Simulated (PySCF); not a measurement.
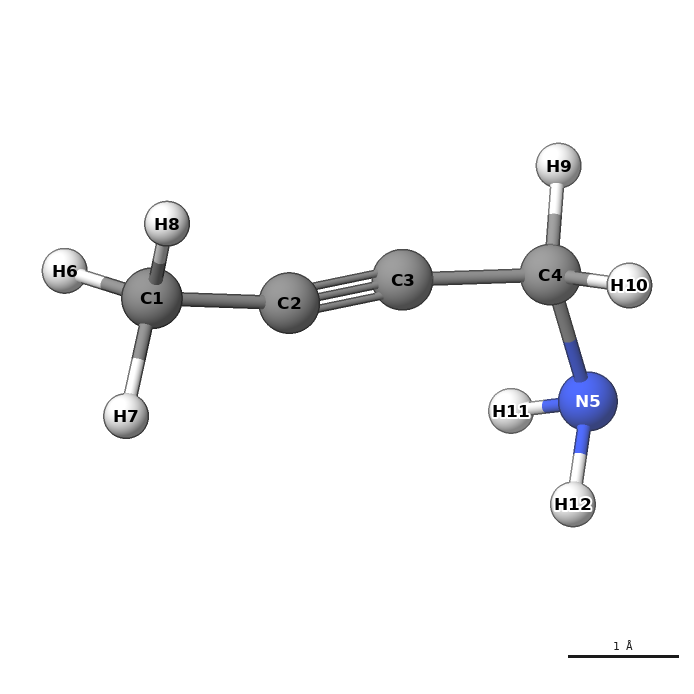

Numbered structure. Geometry: a frame of a GFN2-xTB molecular-dynamics simulation, not a minimum.

List the bonds and their lengths.

| bond | length (Å) | order |
| --- | --- | --- |
| C1–C2 | 1.407 | single |
| C1–H6 | 1.118 | single |
| C1–H7 | 1.156 | single |
| C1–H8 | 1.089 | single |
| C2–C3 | 1.206 | triple |
| C3–C4 | 1.449 | single |
| C4–N5 | 1.462 | single |
| C4–H9 | 1.079 | single |
| C4–H10 | 1.108 | single |
| N5–H11 | 1.015 | single |
| N5–H12 | 1.045 | single |

The PBE0/pcSseg-1 NMR shielding run behind this (12 atoms in its input) took 18 s of wall time on one thread (processor not recorded).
